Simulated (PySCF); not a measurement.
**C₄H₃N₂Si (doublet): density, localisation and related maps**

Input

```
{"job": {"kind": "epr", "basis": "pcH-1"}, "charge": 0, "multiplicity": 2}
N     -2.928613     2.310131    -0.364195
C     -2.244893     1.383147    -0.358923
C     -1.421946     0.258460    -0.354716
C     -0.112518     0.317631     0.028425
Si     1.027877    -1.097953     0.061394
C      2.735748    -0.758536     0.627444
N      3.811327    -0.555100     0.984001
H     -1.885447    -0.665815    -0.672862
H      0.273540     1.285026     0.334120
H      0.753808    -2.472336    -0.307216
```

Launched as:

```sh
OMP_NUM_THREADS=1 python probes_run.py task.json out
```

Geometry: GFN2-xTB.

These are results of UKS B3LYP, pcH-1 on C H N Si, non-relativistic, mean-field spin-orbit, GIAO in PySCF 2.14.0, density-fitted response routines, not measurements.

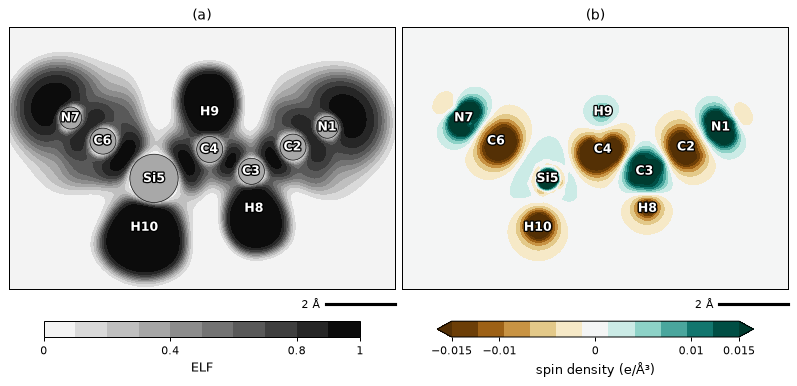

Figure 1. (a) electron localisation function; (b) spin density (α minus β) on the molecular plane. Grey discs cover the atomic cores in the ELF map.

Question: Read the bonding off the picture.

Answer:
- Atoms in the plane: N, C, Si and H.
- C–N (1.15 Å): the ELF peaks at about 0.85 between the atoms; a short, multiple covalent bond.
- C–C (1.37 Å): the ELF peaks at about 0.95 between the atoms (a covalent bond).
- C–Si (1.82 Å): the ELF peaks at about 0.95 between the atoms; a shared electron pair.
- C–H (1.08 Å): the ELF climbs to about 1 towards the hydrogen, as it does in any bond to H; an ordinary covalent bond to hydrogen.
- Si–H (1.45 Å): the ELF climbs to about 1 towards the hydrogen.
- The ELF also peaks beside N1 and N7, away from the bonds: non-bonding electrons, paired or unpaired.
- The unpaired spin (1 electron) lies mostly on Si5 (about 0.6), C3 (about 0.2), N1 (about 0.1) and N7 (about 0.1), in electrons by Hirshfeld's partition, with opposite, polarisation-induced spin on C4.

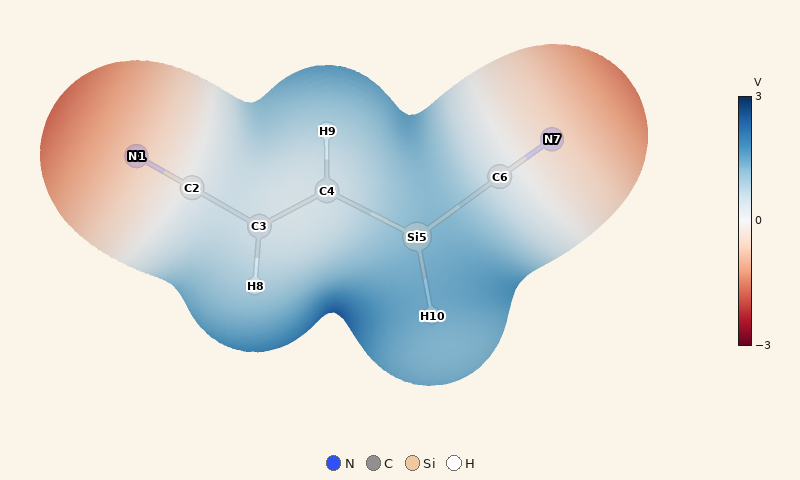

Figure 2. The molecular electrostatic potential painted on the density surface at 0.002 e/bohr³, seen across its widest extent; the colour scale runs from red (negative) to blue (positive).

Question: Which sites attract a positive test charge, and which a negative one?

Answer: A positive charge is drawn to the negative regions and a negative charge to the positive ones. The most negative region (about −1.7 V) lies over N1, the most positive (about +2.5 V) over Si5. N1 is a likely acceptor of a hydrogen bond.

The PySCF run behind this (10 atoms in its input) took 37 s of wall time on one thread of Arm Neoverse V2, with a peak memory of 0.71 GiB. The host was shared, so the time is rough.
